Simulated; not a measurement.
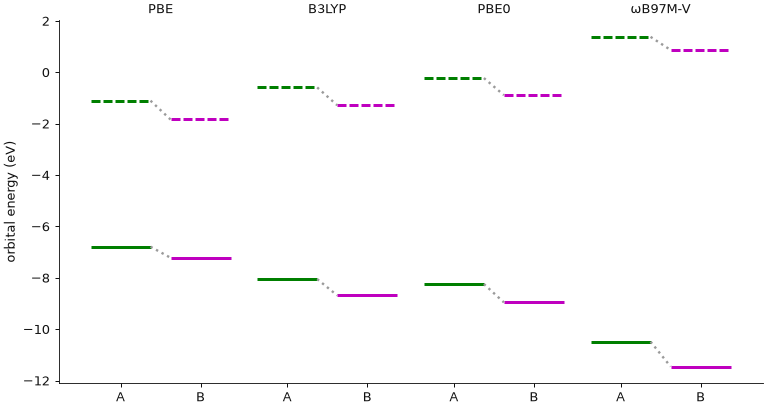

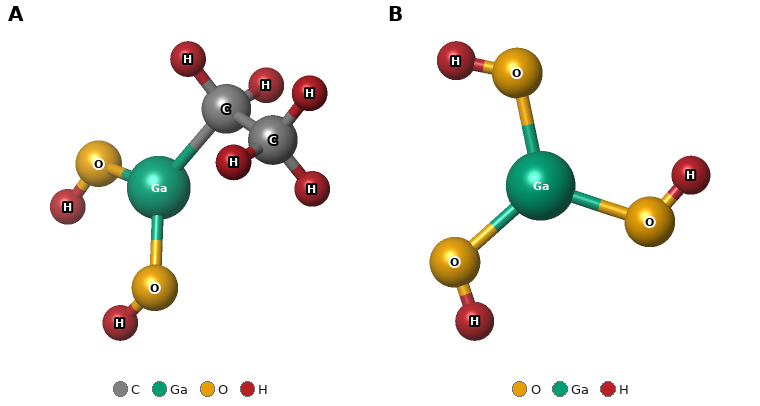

One change: A, C₂H₇GaO₂ (SMILES C[CH2][Ga]([OH])[OH]), becomes B, GaH₃O₃ (SMILES [OH][Ga]([OH])[OH]). C₂H₅ on Ga is replaced by OH. HOMO (solid) and LUMO (dashed) computed in def2-TZVPP at PBE0-D4/def2-TZVP geometries, both minima by their frequencies, gas phase. Empty levels above zero depend strongly on the basis.

### What does the change do to HOMO and LUMO?

PBE: the HOMO falls by 0.43 eV, the LUMO falls by 0.73 eV, and the separation goes from 5.68 to 5.38 eV. B3LYP: the HOMO falls by 0.63 eV, the LUMO falls by 0.69 eV, and the separation goes from 7.46 to 7.40 eV. PBE0: the HOMO falls by 0.71 eV, the LUMO falls by 0.66 eV, and the separation goes from 8.02 to 8.07 eV. ωB97M-V: the HOMO falls by 0.97 eV, the LUMO falls by 0.51 eV, and the separation goes from 11.86 to 12.32 eV.

### Do the functionals agree on the effect?

They agree on the direction for both levels; the HOMO shift lies between −0.97 and −0.43 eV and the LUMO shift between −0.73 and −0.51 eV, while the separations themselves differ by up to 6.9 eV between functionals.

Known limits of this run: one conformer of each flexible molecule.
